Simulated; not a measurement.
# HfF+: the potential curve near its minimum

Aim: the potential curve near its minimum, for HfF+, with the cost of each level. Charge +1.

Program: an electronic-structure code. Level of theory: the levels named in each step. These are calculated values, not measurements.

## 1. The structure to begin with

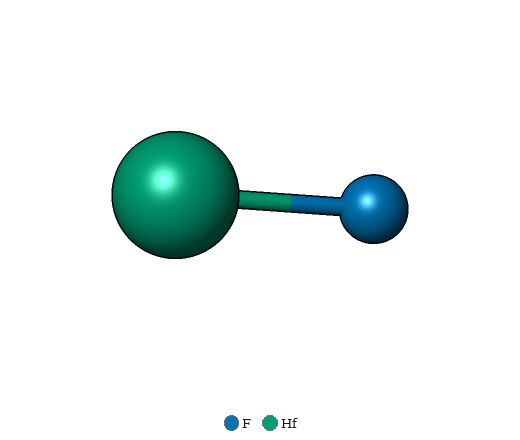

Start, viewed from a chosen angle; fluorine blue, hafnium teal.

Coordinates:

```xyz
2

F     0.0000    0.0000    0.0000
Hf    0.0000    0.0000    2.1473
```

## 2. A rough first relaxation, PBE-D4/def2-SVP

input.yaml reads:

```yaml
crystal:
  periodic: [false, false, false]
  atoms:
    - { symbol: F, position_ang: [0.0, 0.0, 0.0] }
    - { symbol: Hf, position_ang: [0.0, 0.0, 2.14733] }
total_charge: 1
basis:
  gaussian: { orbitals: def2-SVP }
hamiltonian:
  xc: pbe
  dispersion: d4
relax:
  f_tol: 0.03
  max_steps: 200
```

On the command line:

```sh
> dft run input.yaml --threads 2 --pin off --max-ram 5120MiB --backend cpu --events-out ev --progress --plain --runs-dir out
```

What it wrote (excerpt; [...] marks lines left out):

```text
Warning: RAYON_NUM_THREADS=2 ignored (pool sized by the plan → 2); use --threads N
[...]
Functional definition: PBE
[...]
462 factors; their error is unknown
[...]
mean field -4009.82182571 eV, -147.3582341400 hartree, gradient 1.1e-5 eV, S^2 0.000000; 4 other end points of the search recorded, 0 dependent functions left out
[...]
reference -4009.82186858 eV, -147.3582357153 hartree; 10, 10 occupied and 36, 36 virtual orbitals, 462 factors
relax step   1: F+E_penalty+E_count = -4009.84151244 eV  Δ(F+E_penalty+E_count) = +0.000e0 eV  max|allowed force component| = 5.574e0 eV/Å  Δτ_max = 0.0000 Å  (122 SCF iters, accepted)
[...]
relax step   3: F+E_penalty+E_count = -4011.04511143 eV  Δ(F+E_penalty+E_count) = -7.548e-2 eV  max|allowed force component| = 5.529e-1 eV/Å  Δτ_max = 0.0385 Å  (35 SCF iters, accepted)
[...]
relax step   4: F+E_penalty+E_count = -4011.04937776 eV  Δ(F+E_penalty+E_count) = -4.266e-3 eV  max|allowed force component| = 1.686e-2 eV/Å  Δτ_max = 0.0074 Å  (29 SCF iters, accepted)
462 factors; their error is unknown
[...]
mean field -4011.02905665 eV, -147.4025990587 hartree, gradient 1.2e-5 eV, S^2 0.000000; 5 other end points of the search recorded, 0 dependent functions left out
[...]
reference -4011.02909947 eV, -147.4026006324 hartree; 10, 10 occupied and 36, 36 virtual orbitals, 462 factors
Total energy: -4011.04942058 eV, -147.4033474195 hartree
Atom 0 at     0.000000    -0.000000     0.163921 Å, force    -0.000000     0.000000     0.016859 eV/Å
Atom 1 at    -0.000000     0.000000     1.983409 Å, force     0.000000    -0.000000    -0.016859 eV/Å
Dipole moment:     0.000000     0.000000     0.641946 e Å
```

It took 5.3 s on 2 threads of Intel Xeon Platinum 8259CL at 2.50GHz (Skylake/Cascade Lake), shared host; peak memory 0.12 GiB.

The steps of the relaxation:

```csv
step,energy from step 1 (eV),largest force component (eV/Å)
1,0.0000,5.5743
2,-1.1281,2.7221
3,-1.2036,0.5529
4,-1.2079,0.0169
```

Step 1 is the start.

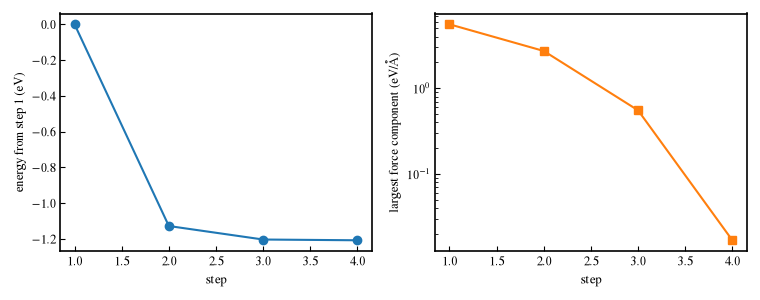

Energy and largest force along the relaxation.

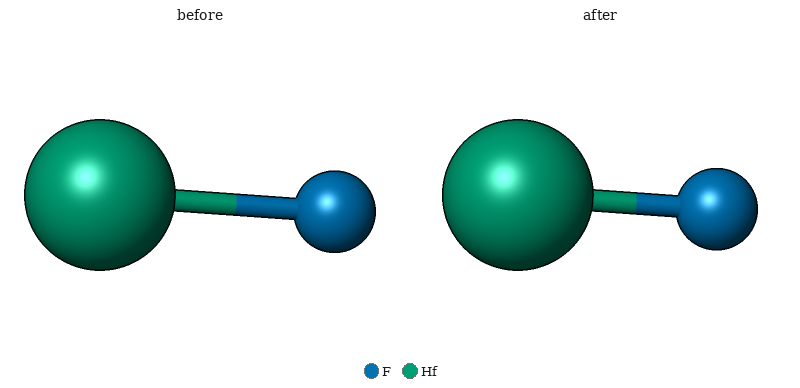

The structure before (left) and after (right) the relaxation, drawn at the same scale.

Before: Bond lengths: F1–Hf2 2.147 Å.

After: Bond lengths: F1–Hf2 1.819 Å.

## 3. Relaxation, PBE0-D4/def2-TZVPP

input.yaml reads:

```yaml
crystal:
  periodic: [false, false, false]
  atoms:
    - { symbol: F, position_ang: [0.0, 0.0, 0.16392081] }
    - { symbol: Hf, position_ang: [0.0, 0.0, 1.98340919] }
total_charge: 1
basis:
  gaussian: { orbitals: def2-TZVPP }
hamiltonian:
  xc: pbe0
  dispersion: d4
relax:
  f_tol: 0.002
  max_steps: 150
```

On the command line:

```sh
> dft run input.yaml --threads 2 --pin off --max-ram 5120MiB --backend cpu --events-out ev --progress --plain --runs-dir out
```

What it wrote (excerpt; [...] marks lines left out):

```text
Warning: RAYON_NUM_THREADS=2 ignored (pool sized by the plan → 2); use --threads N
[...]
Functional definition: PBE0
[...]
560 factors; their error is unknown
[...]
mean field -4013.57517657 eV, -147.4961672399 hartree, gradient 2.5e-5 eV, S^2 0.000000; 0 other end points of the search recorded, 0 dependent functions left out
[...]
reference -4013.57520364 eV, -147.4961682347 hartree; 10, 10 occupied and 77, 77 virtual orbitals, 560 factors
[...]
reference -4013.59071824 eV, -147.4967383857 hartree; 10, 10 occupied and 77, 77 virtual orbitals, 560 factors
Total energy: -4013.60765868 eV, -147.4973609354 hartree
Atom 0 at     0.000000    -0.000000     0.178226 Å, force     0.000000     0.000000    -0.000001 eV/Å
Atom 1 at    -0.000000     0.000000     1.969104 Å, force    -0.000000    -0.000000     0.000001 eV/Å
Dipole moment:     0.000000    -0.000000     0.630898 e Å
```

Run time: 6 s. Hardware: 2 threads of Intel Xeon Platinum 8259CL at 2.50GHz (Skylake/Cascade Lake), shared host; peak memory 0.15 GiB.

Relaxation path:

```
step  energy from step 1 (eV)  largest force component (eV/Å)
   1                   0.0000                          1.0616
   2                  -0.0154                          0.0996
   3                  -0.0156                          0.0028
   4                  -0.0156                          0.0025
   5                  -0.0156                          0.0000
```

Step 1 is the start.

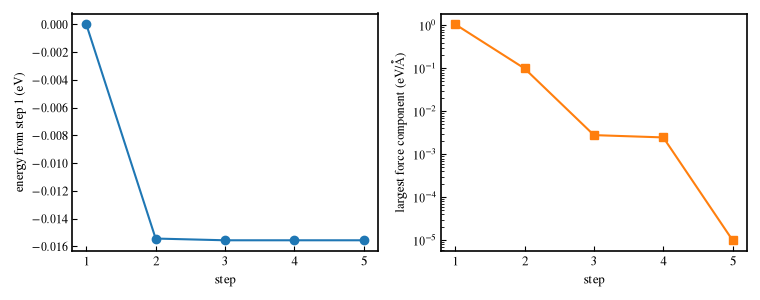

Energy and largest force along the relaxation.

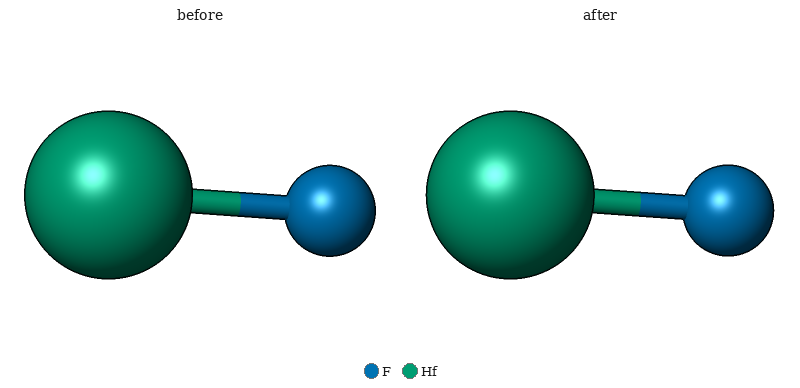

The structure before (left) and after (right) the relaxation, drawn at the same scale. The change is too small to see at this scale.

Before: Bond lengths: F1–Hf2 1.819 Å.

After: Bond lengths: F1–Hf2 1.791 Å.

## 4. Bond length 1.576 Å, PBE0-D4/def2-QZVPP

input.yaml reads:

```yaml
crystal:
  periodic: [false, false, false]
  atoms:
    - { symbol: F, position_ang: [0.0, 0.0, 0.0] }
    - { symbol: Hf, position_ang: [0.0, 0.0, 1.576] }
total_charge: 1
basis:
  gaussian: { orbitals: def2-QZVPP.json }
hamiltonian:
  xc: pbe0
  dispersion: d4
```

On the command line:

```sh
> dft run input.yaml --threads 2 --pin off --max-ram 5120MiB --backend cpu --events-out ev --progress --plain --runs-dir out
```

What it wrote (excerpt; [...] marks lines left out):

```text
Warning: RAYON_NUM_THREADS=2 ignored (pool sized by the plan → 2); use --threads N
[...]
Functional definition: PBE0
[...]
656 factors; their error is unknown
[...]
mean field -4012.41474898 eV, -147.4535223126 hartree, gradient 1.6e-5 eV, S^2 0.000000; 0 other end points of the search recorded, 0 dependent functions left out
reference -4012.41477259 eV, -147.4535231802 hartree; 10, 10 occupied and 128, 128 virtual orbitals, 656 factors
Total energy: -4012.43215552 eV, -147.4541619913 hartree
```

Wall time 1.4 s (2 threads of Intel Xeon Platinum 8259CL at 2.50GHz (Skylake/Cascade Lake), shared host); peak memory 0.2 GiB.

## 5. Bond length 1.6476 Å, PBE0-D4/def2-QZVPP

input.yaml, as its differences from that of step 4:

```diff
@@ -4,3 +4,3 @@
     - { symbol: F, position_ang: [0.0, 0.0, 0.0] }
-    - { symbol: Hf, position_ang: [0.0, 0.0, 1.576] }
+    - { symbol: Hf, position_ang: [0.0, 0.0, 1.6476] }
 total_charge: 1
```

On the command line:

```sh
> dft run input.yaml --threads 2 --pin off --max-ram 5120MiB --backend cpu --events-out ev --progress --plain --runs-dir out
```

What it wrote (excerpt; [...] marks lines left out):

```text
Warning: RAYON_NUM_THREADS=2 ignored (pool sized by the plan → 2); use --threads N
[...]
Functional definition: PBE0
[...]
656 factors; their error is unknown
[...]
mean field -4013.24210596 eV, -147.4839271209 hartree, gradient 3.0e-5 eV, S^2 0.000000; 0 other end points of the search recorded, 0 dependent functions left out
reference -4013.24212945 eV, -147.4839279839 hartree; 10, 10 occupied and 128, 128 virtual orbitals, 656 factors
Total energy: -4013.25935265 eV, -147.4845609250 hartree
```

Wall time 1.2 s (2 threads of Intel Xeon Platinum 8259CL at 2.50GHz (Skylake/Cascade Lake), shared host); peak memory 0.2 GiB.

## 6. Bond length 1.7103 Å, PBE0-D4/def2-QZVPP

input.yaml, as its differences from that of step 5:

```diff
@@ -4,3 +4,3 @@
     - { symbol: F, position_ang: [0.0, 0.0, 0.0] }
-    - { symbol: Hf, position_ang: [0.0, 0.0, 1.6476] }
+    - { symbol: Hf, position_ang: [0.0, 0.0, 1.7103] }
 total_charge: 1
```

On the command line:

```sh
> dft run input.yaml --threads 2 --pin off --max-ram 5120MiB --backend cpu --events-out ev --progress --plain --runs-dir out
```

What it wrote (excerpt; [...] marks lines left out):

```text
Warning: RAYON_NUM_THREADS=2 ignored (pool sized by the plan → 2); use --threads N
[...]
Functional definition: PBE0
[...]
656 factors; their error is unknown
[...]
mean field -4013.62162656 eV, -147.4978742457 hartree, gradient 5.7e-5 eV, S^2 0.000000; 0 other end points of the search recorded, 0 dependent functions left out
reference -4013.62164997 eV, -147.4978751058 hartree; 10, 10 occupied and 128, 128 virtual orbitals, 656 factors
Total energy: -4013.63874394 eV, -147.4985032976 hartree
```

Run time: 1.4 s. Hardware: 2 threads of Intel Xeon Platinum 8259CL at 2.50GHz (Skylake/Cascade Lake), shared host; peak memory 0.2 GiB.

## 7. Bond length 1.7551 Å, PBE0-D4/def2-QZVPP

input.yaml, as its differences from that of step 6:

```diff
@@ -4,3 +4,3 @@
     - { symbol: F, position_ang: [0.0, 0.0, 0.0] }
-    - { symbol: Hf, position_ang: [0.0, 0.0, 1.7103] }
+    - { symbol: Hf, position_ang: [0.0, 0.0, 1.7551] }
 total_charge: 1
```

On the command line:

```sh
> dft run input.yaml --threads 2 --pin off --max-ram 5120MiB --backend cpu --events-out ev --progress --plain --runs-dir out
```

What it wrote (excerpt; [...] marks lines left out):

```text
Warning: RAYON_NUM_THREADS=2 ignored (pool sized by the plan → 2); use --threads N
[...]
Functional definition: PBE0
[...]
656 factors; their error is unknown
[...]
mean field -4013.74457752 eV, -147.5023926099 hartree, gradient 6.2e-5 eV, S^2 0.000000; 0 other end points of the search recorded, 0 dependent functions left out
reference -4013.74460085 eV, -147.5023934675 hartree; 10, 10 occupied and 128, 128 virtual orbitals, 656 factors
Total energy: -4013.76160785 eV, -147.5030184631 hartree
```

Run time: 1.3 s. Hardware: 2 threads of Intel Xeon Platinum 8259CL at 2.50GHz (Skylake/Cascade Lake), shared host; peak memory 0.2 GiB.

## 8. Bond length 1.7909 Å, PBE0-D4/def2-QZVPP

input.yaml, as its differences from that of step 7:

```diff
@@ -4,3 +4,3 @@
     - { symbol: F, position_ang: [0.0, 0.0, 0.0] }
-    - { symbol: Hf, position_ang: [0.0, 0.0, 1.7551] }
+    - { symbol: Hf, position_ang: [0.0, 0.0, 1.7909] }
 total_charge: 1
```

On the command line:

```sh
> dft run input.yaml --threads 2 --pin off --max-ram 5120MiB --backend cpu --events-out ev --progress --plain --runs-dir out
```

What it wrote (excerpt; [...] marks lines left out):

```text
Warning: RAYON_NUM_THREADS=2 ignored (pool sized by the plan → 2); use --threads N
[...]
Functional definition: PBE0
[...]
656 factors; their error is unknown
[...]
mean field -4013.77273770 eV, -147.5034274777 hartree, gradient 6.1e-5 eV, S^2 0.000000; 0 other end points of the search recorded, 0 dependent functions left out
reference -4013.77276097 eV, -147.5034283328 hartree; 10, 10 occupied and 128, 128 virtual orbitals, 656 factors
Total energy: -4013.78970137 eV, -147.5040508811 hartree
```

Run time: 1.3 s. Hardware: 2 threads of Intel Xeon Platinum 8259CL at 2.50GHz (Skylake/Cascade Lake), shared host; peak memory 0.2 GiB.

## 9. Bond length 1.8356 Å, PBE0-D4/def2-QZVPP

input.yaml, as its differences from that of step 8:

```diff
@@ -4,3 +4,3 @@
     - { symbol: F, position_ang: [0.0, 0.0, 0.0] }
-    - { symbol: Hf, position_ang: [0.0, 0.0, 1.7909] }
+    - { symbol: Hf, position_ang: [0.0, 0.0, 1.8356] }
 total_charge: 1
```

On the command line:

```sh
> dft run input.yaml --threads 2 --pin off --max-ram 5120MiB --backend cpu --events-out ev --progress --plain --runs-dir out
```

What it wrote (excerpt; [...] marks lines left out):

```text
Warning: RAYON_NUM_THREADS=2 ignored (pool sized by the plan → 2); use --threads N
[...]
Functional definition: PBE0
[...]
656 factors; their error is unknown
[...]
mean field -4013.73713638 eV, -147.5021191533 hartree, gradient 3.2e-5 eV, S^2 0.000000; 0 other end points of the search recorded, 0 dependent functions left out
reference -4013.73715955 eV, -147.5021200049 hartree; 10, 10 occupied and 128, 128 virtual orbitals, 656 factors
Total energy: -4013.75402014 eV, -147.5027396199 hartree
```

It took 1.4 s on 2 threads of Intel Xeon Platinum 8259CL at 2.50GHz (Skylake/Cascade Lake), shared host; peak memory 0.2 GiB.

## 10. Bond length 1.8894 Å, PBE0-D4/def2-QZVPP

input.yaml, as its differences from that of step 9:

```diff
@@ -4,3 +4,3 @@
     - { symbol: F, position_ang: [0.0, 0.0, 0.0] }
-    - { symbol: Hf, position_ang: [0.0, 0.0, 1.8356] }
+    - { symbol: Hf, position_ang: [0.0, 0.0, 1.8894] }
 total_charge: 1
```

On the command line:

```sh
> dft run input.yaml --threads 2 --pin off --max-ram 5120MiB --backend cpu --events-out ev --progress --plain --runs-dir out
```

What it wrote (excerpt; [...] marks lines left out):

```text
Warning: RAYON_NUM_THREADS=2 ignored (pool sized by the plan → 2); use --threads N
[...]
Functional definition: PBE0
[...]
656 factors; their error is unknown
[...]
mean field -4013.61177182 eV, -147.4975120905 hartree, gradient 1.1e-5 eV, S^2 0.000000; 0 other end points of the search recorded, 0 dependent functions left out
reference -4013.61179486 eV, -147.4975129375 hartree; 10, 10 occupied and 128, 128 virtual orbitals, 656 factors
Total energy: -4013.62856393 eV, -147.4981291894 hartree
```

Wall time 1.3 s (2 threads of Intel Xeon Platinum 8259CL at 2.50GHz (Skylake/Cascade Lake), shared host); peak memory 0.2 GiB.

## 11. Bond length 1.9521 Å, PBE0-D4/def2-QZVPP

input.yaml, as its differences from that of step 10:

```diff
@@ -4,3 +4,3 @@
     - { symbol: F, position_ang: [0.0, 0.0, 0.0] }
-    - { symbol: Hf, position_ang: [0.0, 0.0, 1.8894] }
+    - { symbol: Hf, position_ang: [0.0, 0.0, 1.9521] }
 total_charge: 1
```

On the command line:

```sh
> dft run input.yaml --threads 2 --pin off --max-ram 5120MiB --backend cpu --events-out ev --progress --plain --runs-dir out
```

What it wrote (excerpt; [...] marks lines left out):

```text
Warning: RAYON_NUM_THREADS=2 ignored (pool sized by the plan → 2); use --threads N
[...]
Functional definition: PBE0
[...]
656 factors; their error is unknown
[...]
mean field -4013.38090151 eV, -147.4890277632 hartree, gradient 4.6e-5 eV, S^2 0.000000; 0 other end points of the search recorded, 0 dependent functions left out
reference -4013.38092442 eV, -147.4890286050 hartree; 10, 10 occupied and 128, 128 virtual orbitals, 656 factors
Total energy: -4013.39759274 eV, -147.4896411546 hartree
```

It took 1.3 s on 2 threads of Intel Xeon Platinum 8259CL at 2.50GHz (Skylake/Cascade Lake), shared host; peak memory 0.2 GiB.

## 12. Bond length 2.0416 Å, PBE0-D4/def2-QZVPP

input.yaml, as its differences from that of step 11:

```diff
@@ -4,3 +4,3 @@
     - { symbol: F, position_ang: [0.0, 0.0, 0.0] }
-    - { symbol: Hf, position_ang: [0.0, 0.0, 1.9521] }
+    - { symbol: Hf, position_ang: [0.0, 0.0, 2.0416] }
 total_charge: 1
```

On the command line:

```sh
> dft run input.yaml --threads 2 --pin off --max-ram 5120MiB --backend cpu --events-out ev --progress --plain --runs-dir out
```

What it wrote (excerpt; [...] marks lines left out):

```text
Warning: RAYON_NUM_THREADS=2 ignored (pool sized by the plan → 2); use --threads N
[...]
Functional definition: PBE0
[...]
656 factors; their error is unknown
[...]
mean field -4012.94575785 eV, -147.4730365285 hartree, gradient 8.3e-6 eV, S^2 0.000000; 0 other end points of the search recorded, 0 dependent functions left out
reference -4012.94578061 eV, -147.4730373651 hartree; 10, 10 occupied and 128, 128 virtual orbitals, 656 factors
Total energy: -4012.96231628 eV, -147.4736450397 hartree
```

It took 1.4 s on 2 threads of Intel Xeon Platinum 8259CL at 2.50GHz (Skylake/Cascade Lake), shared host; peak memory 0.2 GiB.

(Part 1 of 3 ends here.)
